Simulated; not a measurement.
**CH3Ga···H2O: density, localisation and related maps**

Input

```
crystal:
  periodic: [false, false, false]
  atoms:
    - {symbol: Ga, position_ang: [-1.409584, -0.685977, -0.540530]}
    - {symbol: O, position_ang: [0.679430, -0.042123, -1.588693]}
    - {symbol: H, position_ang: [1.004697, -0.584503, -2.312195]}
    - {symbol: C, position_ang: [-0.549156, 0.183094, 1.112177]}
    - {symbol: H, position_ang: [1.407207, 0.080474, -0.970953]}
    - {symbol: H, position_ang: [-1.233677, 0.209532, 1.966233]}
    - {symbol: H, position_ang: [-0.240596, 1.215319, 0.904012]}
    - {symbol: H, position_ang: [0.341778, -0.375716, 1.429950]}
basis:
  gaussian: {orbitals: def2-TZVPP}
hamiltonian: {xc: pbe0, dispersion: d4}
output: {orbitals: {seedname: orbitals}}
```

Command:

```sh
dft run in.yaml --threads 2 --pin off --events-out ev --progress --plain --max-ram 4352MiB
```

The product side of a reaction path; geometry: PBE0-D4/def2-TZVP.

These are results of an electronic-structure code, RKS PBE0-D4/def2-TZVPP, not measurements.

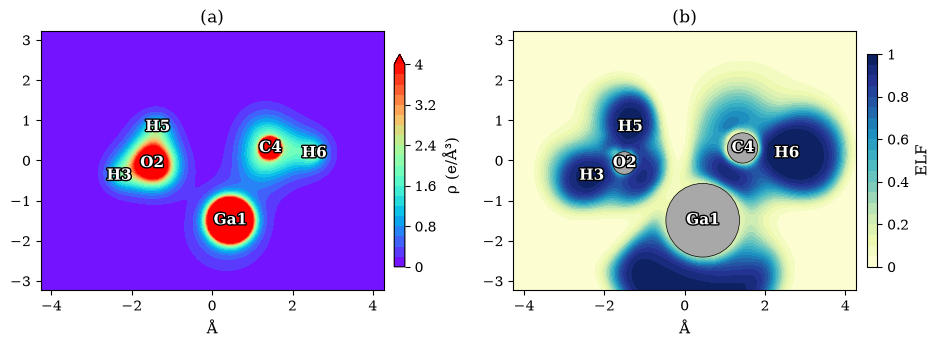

Figure 1. (a) total electron density; (b) electron localisation function on the plane of atoms Ga1, C4 and H6. Grey discs cover the atomic cores in the ELF map.

Question: What do the fields say about this system?

Answer: The plane passes through Ga, O, H and C nuclei.
Ga1···O2 (2.42 Å): the density falls to about 0.21 e/Å³ on the way; the ELF is about 0.15 at the midpoint.
C–Ga (2.06 Å): ρ is about 0.68 e/Å³ halfway; the ELF peaks at about 0.95 in the valence shell of C, 0.7 Å from its nucleus, and is about 0.60 at the midpoint.
O–H (0.96 Å): ρ at the midpoint is about 3.8 e/Å³; the ELF climbs to about 1 towards the hydrogen, as it does in any bond to H; an ordinary covalent bond to hydrogen.
C–H (1.09 Å): ρ at the midpoint is about 1.9 e/Å³; the ELF climbs to about 1 towards the hydrogen; a covalent bond by its length.

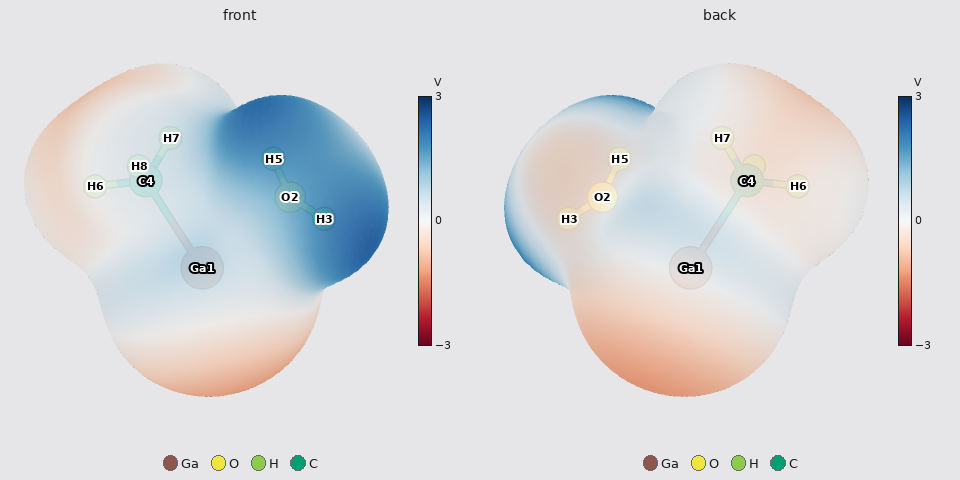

Figure 2. The molecular electrostatic potential painted on the density surface at 0.001 e/bohr³, seen from the front and from behind; the colour scale runs from red (negative) to blue (positive).

Question: Describe the electrostatic potential map.

Answer: The most negative region (about −1.2 V) lies over O2, the most positive (about +2.4 V) over H3. O2 is a likely acceptor of a hydrogen bond.

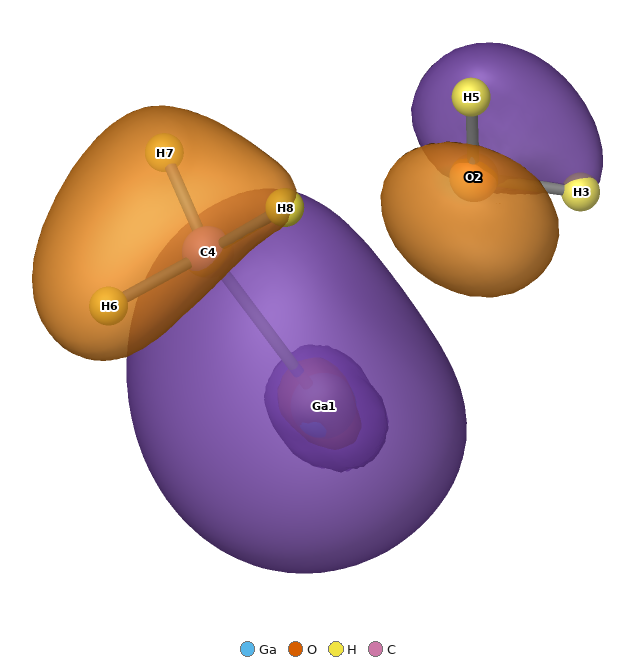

Figure 3. The HOMO−1 at ±0.1 Å⁻³ᐟ² (orange and purple are the two phases), seen at a tilt.

Question: Describe this orbital and give its energy.

Answer: Its weight (Hirshfeld) is mainly on Ga1 (about 45 %), C4 (about 25 %) and O2 (about 20 %). Its energy is −9.02 eV.

Timing: the PBE0-D4/def2-TZVPP run behind this (8 atoms in its input) took 1.5 s on 2 threads of Intel Xeon 6975P-C. The host was shared, so the time is rough. The program was a development build.
